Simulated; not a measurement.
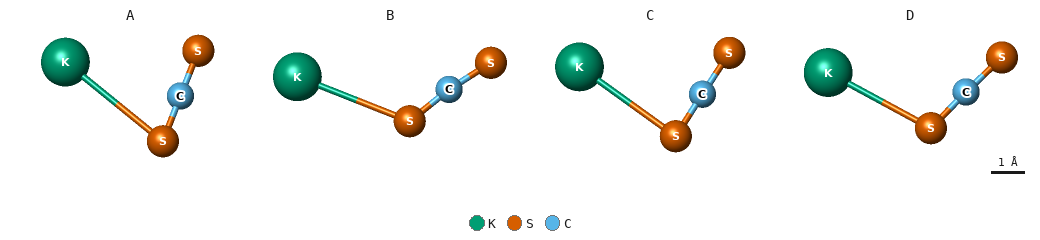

4 geometries from one relaxation of KCS2 (charge +1) (coarse preliminary run), in shuffled order. A ball-and-stick model, seen at a tilt.

Theory: RKS PBE-D4/def2-SVP. Settings: force threshold 0.03 eV/Å; at most 250 steps.

### Put them in the order of the run, from the start to the converged end.

B, D, C, A. They are steps 0, 5, 8, 15, at +1.90 kcal/mol, +0.76 kcal/mol, +0.40 kcal/mol relative to the last. Over 13 accepted moves (15 points after the start) the energy falls by 1.90 kcal/mol. Largest force component: 0.69 eV/Å at the start, 0.013 eV/Å at the end. The line search rejected the trial steps at points 9, 12 of the run, counted from 0. An S atom moves most after the best rigid fit: 1.09 Å. By element the largest moves are S 1.09 Å, K 0.98 Å, C 0.33 Å. Some distances before and after: K–S 3.809 → 4.061 Å, C–S 1.540 → 1.573 Å, C–S 1.570 → 1.574 Å. Among the angles between lasting bonds that change: S–C–S 173.5° → 179.5°. Cost: 22 s on 2 threads of Arm Neoverse V1, with other jobs on the host.

Limits of the set-up: the start holds two separate molecules, 3.8 Å apart at their closest, whose relative position is a soft coordinate.
